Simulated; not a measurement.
# Gate voltage at the highest density: 1T-GeS2 monolayer

A layer charged from one gate needs a voltage that grows with the carrier density; the slope is e over the total capacitance.

Set-up. Plane waves with PAW datasets (the program's set soft_2), PBE-D3(BJ); isolated slab, charged sheet 4 Å from the outer atoms behind model barriers, atoms held, Fermi-Dirac smearing of 0.05 eV. The voltage is that of the gate against the layer's Fermi level, from the uncharged case, which has a gap of 0.71 eV.

```tsv
run	added electrons (10¹³ per cm²)	gate voltage (V)
run 1	0.50	0.54
run 2	2.00	1.45
run 3	6.00	?
```

Q: Estimate the withheld value from the rows shown.

Two rows fix a line: slope = (1.45 − 0.54) / (2.00 − 0.50) = 0.6067, intercept 0.2366. The capacitance is 1.602/0.6067 = 2.64 µF/cm², against 2.21 µF/cm² for plates 4 Å apart in vacuum; it is the larger, as where the added charge has its centre outside the outer atoms (not examined here). The intercept is mostly the shift of the Fermi level from inside the gap to the band edge. At 6.00 it gives 0.6067 × 6.00 + 0.2366 = 3.88 V, beyond the rows fitted. Rounding of the rows alone allows about ±0.032 V there; two rows can't show whether the line holds.

The run itself gives 3.74 V: a miss of −0.14 V, or 3.7 % of the value. The capacitance rises towards the highest density.

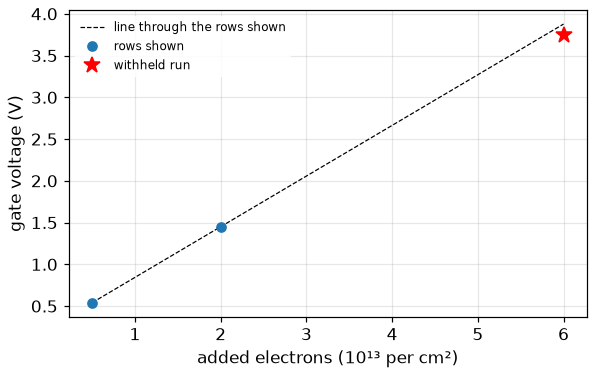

The fit and the withheld run.

**Limits.** The gates are model sheets, not atoms, and low densities sample few k-points.

Wall times in the study that this comes from, which may hold more runs than are used here (PBE-D3(BJ), GeS2, 3 atoms, cutoff 420 eV), all on 4 threads of Arm Neoverse V2, shared host:

| run | charge | k-mesh | wall time |
| --- | --- | --- | --- |
| cell relaxation | 0 | 12×12×1 | 16 s |
| SCF, bands and DOS | 0 | 36×36×1 | 26 s |
| SCF | -0.005046 | 36×36×1 | 27 s |
| SCF | +0.005046 | 36×36×1 | 25 s |
| SCF | -0.020183 | 36×36×1 | 24 s |
| SCF | +0.020183 | 36×36×1 | 23 s |
| SCF, bands and DOS | -0.060548 | 36×36×1 | 26 s |
| SCF, bands and DOS | +0.060548 | 36×36×1 | 28 s |

[Logs are printed without paths, hosts, clocks, repeated set-up lines and the standing remarks that a program may print on its own settings, such as how far it seeks lower states.]
